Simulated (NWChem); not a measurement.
# the pair GeF2···CH4O, step by step

We compute the energy (singlet CH4F2GeO, B97-D/def2-SVP), then a single-point energy (singlet GeF2, B97-D/def2-SVP), then the energy (singlet CH4O, B97-D/def2-SVP), then the energy (singlet GeF2, B97-D/def2-SVP), then the energy (singlet CH4O, B97-D/def2-SVP) of CH4F2GeO and its partners. 

Program for the calculation: NWChem 7.3.0.

## 1. The structure to begin with

CH4F2GeO has 9 atoms, charge 0, and is taken as a singlet. The two molecules were placed rigidly side by side, at 1.1 times their contact distance; the pair isn't optimised.

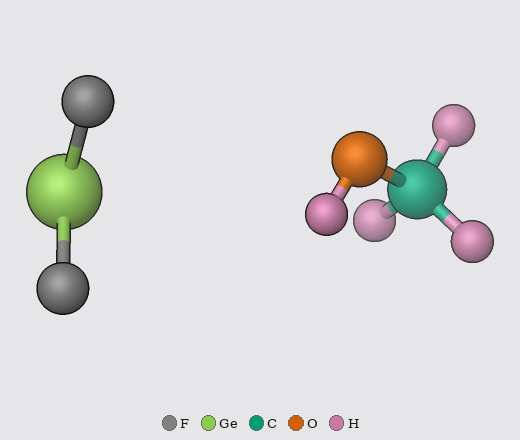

The structure, seen from a chosen angle (fluorine grey, germanium green, carbon teal, oxygen orange, hydrogen pink).

## 2. A single-point energy at B97-D/def2-SVP (run 1)

The input, ch4f2geo.nw:

```
start ch4f2geo
memory stack 880 mb heap 220 mb global 1100 mb

geometry noautosym nocenter noautoz
F     -0.672300    -1.080170    -0.493100
Ge     0.641100    -0.273570     0.324600
F      0.031200     1.353730     0.168500
C     -1.176670    -0.307010     5.015250
O     -1.403990     0.431330     3.836840
H     -0.847200     0.400180     5.777060
H     -0.391430    -1.062930     4.890220
H     -2.085130    -0.802040     5.380360
H     -1.693590    -0.172270     3.150070
end

basis spherical bse
* library def2-SVP
end

dft
xc becke97-d
grid fine
convergence energy 1e-08
iterations 100
mulliken
noprint "final vectors analysis"
end

task dft energy
```

Command:

```console
nwchem ch4f2geo.nw > ch4f2geo.out
```

What it wrote:

```text
[...]
          Wavefunction type:  closed shell.
          No. of atoms     :     9
          No. of electrons :    68
[...]
          Charge           :     0
          Spin multiplicity:     1
[...]
          AO basis - number of functions:   108
[...]
              XC Information
              --------------
                   Becke 97-D Method XC Functional
                  Becke 1997-D Exchange Functional  1.000
                Becke 1997-D Correlation Potential  1.000
[...]
 d= 0,ls=0.0,diis     1  -2392.6918546890 -2.73D+03  2.25D-02  1.24D+00     3.1
[...]
 d= 0,ls=0.0,diis    11  -2392.8501436565 -5.92D-09  3.07D-07  2.91D-09    25.7
         Total DFT energy =    -2392.850143656531
      One electron energy =    -3998.224868503788
           Coulomb energy =     1387.668353799951
    Exchange-Corr. energy =     -116.522502030732
 Nuclear repulsion energy =      334.232808392876
    Dispersion correction =       -0.003935314837
[...]
      Total Density - Mulliken Population Analysis
     ---------------------------------------------
    Atom       Charge   Shell Charges
 -----------   ------   -------------------------------------------------------
    1 F    9     9.36   1.99  1.13  0.81  3.34  2.08  0.00
    2 Ge  32    31.30   2.00  2.00  1.99  1.50  0.41  6.00  5.98  0.82  0.40  8.15  1.77  0.28
    3 F    9     9.35   1.99  1.14  0.81  3.34  2.07  0.00
    4 C    6     5.84   1.99  0.91  0.10  2.08  0.71  0.05
    5 O    8     8.32   1.99  1.09  0.67  2.89  1.68  0.01
    6 H    1     0.98   0.76  0.19  0.02
    7 H    1     1.01   0.77  0.21  0.02
    8 H    1     1.00   0.77  0.21  0.02
    9 H    1     0.84   0.71  0.06  0.07
[...]
```

Wall time 26 s (1 thread of AMD EPYC 7R43 (Zen 3), shared host); peak memory 0.12 GiB.

## 3. GeF2: a single-point energy at B97-D/def2-SVP (run 2)

The input, a.nw:

```
start a
title "F2Ge energy"
memory total 2200 mb

geometry units atomic noautosym nocenter noautoz
  F  -1.27046287 -2.04122547 -0.93182395
  Ge  1.21150342 -0.51697238  0.61340510
  F   0.05895946  2.55817895  0.31841885
end

basis "ao basis" spherical bse
  F library def2-SVP
  Ge library def2-SVP
end

dft
  xc becke97-d
  grid fine
  convergence energy 1e-08
  maxiter 100
  mulliken
  noprint "final vectors analysis"
end

task dft energy
```

Command:

```console
nwchem a.nw > a.out
```

What it wrote:

```text
[...]
          Wavefunction type:  closed shell.
          No. of atoms     :     3
          No. of electrons :    50
[...]
          Charge           :     0
          Spin multiplicity:     1
[...]
          AO basis - number of functions:    60
[...]
              XC Information
              --------------
                   Becke 97-D Method XC Functional
                  Becke 1997-D Exchange Functional  1.000
                Becke 1997-D Correlation Potential  1.000
[...]
 d= 0,ls=0.0,diis     1  -2277.1684271876 -2.47D+03  3.73D-02  8.89D-01     1.3
[...]
 d= 0,ls=0.0,diis    10  -2277.2860211067 -5.98D-10  1.60D-07  2.39D-10     8.5
         Total DFT energy =    -2277.286021106705
      One electron energy =    -3555.659571414315
           Coulomb energy =     1188.381463091600
    Exchange-Corr. energy =     -101.069955452371
 Nuclear repulsion energy =      191.062717611453
    Dispersion correction =       -0.000674943073
[...]
      Total Density - Mulliken Population Analysis
     ---------------------------------------------
    Atom       Charge   Shell Charges
 -----------   ------   -------------------------------------------------------
    1 F    9     9.36   1.99  1.13  0.81  3.34  2.08  0.00
    2 Ge  32    31.29   2.00  2.00  2.00  1.50  0.41  6.00  5.98  0.82  0.39  8.15  1.77  0.28
    3 F    9     9.36   1.99  1.13  0.81  3.34  2.08  0.00
[...]
```

Wall time 9.3 s (1 thread of AMD EPYC 7R43 (Zen 3), shared host); peak memory 0.11 GiB.

## 4. CH4O: the energy at B97-D/def2-SVP (run 3)

The input, geom.nw:

```
start geom
memory stack 880 mb heap 220 mb global 1100 mb
charge 0

geometry units au noautosym nocenter noautoz
  C     -2.22358404    -0.58016482     9.47744895
  O     -2.65315658     0.81509557     7.25057678
  H     -1.60097597     0.75623060    10.91706121
  H     -0.73969550    -2.00864659     9.24117649
  H     -3.94032463    -1.51563594    10.16740685
  H     -3.20042127    -0.32554312     5.95276957
end

basis spherical bse
  * library def2-SVP
end

dft
  xc becke97-d
  grid fine
  convergence energy 1e-08
  iterations 100
  mulliken
  print low
end

task dft
```

Command:

```console
nwchem geom.nw > geom.out
```

What it wrote:

```text
[...]
 d= 0,ls=0.0,diis     1   -115.5219912788 -1.56D+02  1.84D-02  3.47D-01     0.7
[...]
 d= 0,ls=0.0,diis     8   -115.5617806838 -2.09D-09  2.32D-06  2.02D-08     4.3
         Total DFT energy =     -115.561780683763
      One electron energy =     -237.242256232974
           Coulomb energy =       96.679868642705
    Exchange-Corr. energy =      -15.455235125373
 Nuclear repulsion energy =       40.457918449709
    Dispersion correction =       -0.002076417830
[...]
      Total Density - Mulliken Population Analysis
     ---------------------------------------------
    Atom       Charge   Shell Charges
 -----------   ------   -------------------------------------------------------
    1 C    6     5.84   1.99  0.91  0.10  2.07  0.71  0.06
    2 O    8     8.33   1.99  1.08  0.67  2.89  1.68  0.01
    3 H    1     0.98   0.76  0.20  0.02
    4 H    1     1.00   0.77  0.21  0.02
    5 H    1     1.00   0.77  0.21  0.02
    6 H    1     0.84   0.71  0.07  0.07
[...]
```

Run time: 5.1 s. Hardware: 1 thread of AMD EPYC 7R43 (Zen 3), shared host; peak memory 0.11 GiB.

## 5. GeF2 among ghost functions: the energy at B97-D/def2-SVP (with ghost functions) (run 4)

The input, f2ge.nw:

```
start f2ge
memory 2200 mb

geometry units atomic noautosym nocenter noautoz
  F   -1.27046287  -2.04122547  -0.93182395
  Ge   1.21150342  -0.51697238   0.61340510
  F    0.05895946   2.55817895   0.31841885
  bqC     -2.223584    -0.580165     9.477449
  bqO     -2.653157     0.815096     7.250577
  bqH     -1.600976     0.756231    10.917061
  bqH     -0.739695    -2.008647     9.241176
  bqH     -3.940325    -1.515636    10.167407
  bqH     -3.200421    -0.325543     5.952770
end

basis spherical bse
  F library def2-SVP
  Ge library def2-SVP
  bqC library C def2-SVP
  bqO library O def2-SVP
  bqH library H def2-SVP
end

dft
  xc becke97-d
  grid fine
  convergence energy 1e-08
  maxiter 100
  mulliken
  print low
end

task dft energy
```

Command:

```console
nwchem f2ge.nw > f2ge.out
```

What it wrote:

```text
[...]
 d= 0,ls=0.0,diis     1  -2277.1685889573 -2.47D+03  2.08D-02  8.90D-01     2.8
[...]
 d= 0,ls=0.0,diis    10  -2277.2861811742 -3.90D-09  1.03D-07  3.12D-10    21.5
         Total DFT energy =    -2277.286181174228
      One electron energy =    -3555.657912430446
           Coulomb energy =     1188.379383503915
    Exchange-Corr. energy =     -101.069694916077
 Nuclear repulsion energy =      191.062717611453
    Dispersion correction =       -0.000674943073
[...]
      Total Density - Mulliken Population Analysis
     ---------------------------------------------
    Atom       Charge   Shell Charges
 -----------   ------   -------------------------------------------------------
    1 F    9     9.36   1.99  1.13  0.81  3.34  2.08  0.00
    2 Ge  32    31.29   2.00  2.00  1.99  1.50  0.40  6.00  5.98  0.82  0.39  8.15  1.77  0.28
    3 F    9     9.36   1.99  1.13  0.81  3.34  2.08  0.00
    4 X    0    -0.00  -0.00  0.00 -0.00  0.00 -0.00 -0.00
    5 X    0    -0.00  -0.00  0.00 -0.00 -0.00 -0.00 -0.00
    6 X    0     0.00  -0.00  0.00 -0.00
    7 X    0     0.00  -0.00  0.00 -0.00
    8 X    0     0.00   0.00  0.00 -0.00
    9 X    0     0.00  -0.00  0.00 -0.00
[...]
```

Run time: 23 s. Hardware: 1 thread of AMD EPYC 7R43 (Zen 3), shared host; peak memory 0.12 GiB.

## 6. CH4O among ghost functions: a single-point energy at B97-D/def2-SVP (with ghost functions) (run 5)

The input, ch4o.nw:

```
start ch4o
memory 2200 mb
charge 0

geometry noautosym nocenter noautoz
   C     -1.176670    -0.307010     5.015250
   O     -1.403990     0.431330     3.836840
   H     -0.847200     0.400180     5.777060
   H     -0.391430    -1.062930     4.890220
   H     -2.085130    -0.802040     5.380360
   H     -1.693590    -0.172270     3.150070
   bqF     -0.672300    -1.080170    -0.493100
   bqGe     0.641100    -0.273570     0.324600
   bqF      0.031200     1.353730     0.168500
end

basis spherical bse
   C library def2-SVP
   O library def2-SVP
   H library def2-SVP
   bqF library F def2-SVP
   bqGe library Ge def2-SVP
end

dft
   xc becke97-d
   mult 1
   grid fine
   convergence energy 1e-08
   maxiter 100
   mulliken
   print low
end

task dft energy
```

Command:

```console
nwchem ch4o.nw > ch4o.out
```

What it wrote:

```text
[...]
 d= 0,ls=0.0,diis     1   -115.5229403973 -1.56D+02  8.20D-03  3.46D-01     2.3
[...]
 d= 0,ls=0.0,diis     8   -115.5627681737 -2.08D-09  1.04D-06  2.03D-08    16.5
         Total DFT energy =     -115.562768173717
      One electron energy =     -237.225712880454
           Coulomb energy =       96.660259408580
    Exchange-Corr. energy =      -15.453159699671
 Nuclear repulsion energy =       40.457921415166
    Dispersion correction =       -0.002076417339
[...]
      Total Density - Mulliken Population Analysis
     ---------------------------------------------
    Atom       Charge   Shell Charges
 -----------   ------   -------------------------------------------------------
    1 C    6     5.84   1.99  0.91  0.10  2.08  0.71  0.05
    2 O    8     8.33   1.99  1.08  0.67  2.89  1.68  0.01
    3 H    1     0.98   0.76  0.20  0.02
    4 H    1     1.00   0.77  0.21  0.02
    5 H    1     1.00   0.77  0.21  0.02
    6 H    1     0.84   0.71  0.06  0.07
    7 X    0    -0.00  -0.00  0.00 -0.00  0.00 -0.00 -0.00
    8 X    0     0.01   0.00  0.00  0.00 -0.00  0.00 -0.00 -0.00 -0.00  0.00 -0.00 -0.00  0.00
    9 X    0    -0.00  -0.00  0.00 -0.00  0.00 -0.00 -0.00
[...]
```

Wall time 17 s (1 thread of AMD EPYC 7R43 (Zen 3), shared host); peak memory 0.11 GiB.

## 7. What came out

| quantity | value |
| --- | --- |
| run 1, B97-D/def2-SVP: total energy | -2392.85014 Eh |
| run 1, B97-D/def2-SVP: dipole moment | 2.89 D |
| run 1, B97-D/def2-SVP: dispersion energy | -10.33 kJ/mol |
| GeF2: total energy | -2277.28602 Eh |
| GeF2: dipole moment | 2.14 D |
| GeF2: dispersion energy | -1.77 kJ/mol |
| CH4O: total energy | -115.56178 Eh |
| CH4O: dispersion energy | -5.45 kJ/mol |
| GeF2 among ghost functions: total energy | -2277.28618 Eh |
| GeF2 among ghost functions: dispersion energy | -1.77 kJ/mol |
| CH4O among ghost functions: total energy | -115.56277 Eh |
| CH4O among ghost functions: dispersion energy | -5.45 kJ/mol |
| interaction energy of the rigid parts GeF2 and CH4O (parts in their own basis; closest atoms 3.67 Å apart) | -0.064 eV |
| interaction energy of the rigid parts GeF2 and CH4O (parts in the whole basis, counterpoise; closest atoms 3.67 Å apart) | -0.032 eV |

**Reading.** The interaction energy of the rigid parts GeF2 and CH4O (parts in their own basis; closest atoms 3.67 Å apart) is −0.06 eV (−6.1 kJ/mol): the parts attract. Without counterpoise this holds the superposition error of the basis. The interaction energy of the rigid parts GeF2 and CH4O (parts in the whole basis, counterpoise; closest atoms 3.67 Å apart) is −0.03 eV (−3.1 kJ/mol): the parts attract. The basis-set superposition error is 3.0 kJ/mol. Mulliken charges (run 1, B97-D/def2-SVP) run from -0.36 on F1 to +0.70 on Ge2; they depend strongly on the basis. Mulliken charges (GeF2) run from -0.36 on F1 to +0.71 on Ge2.
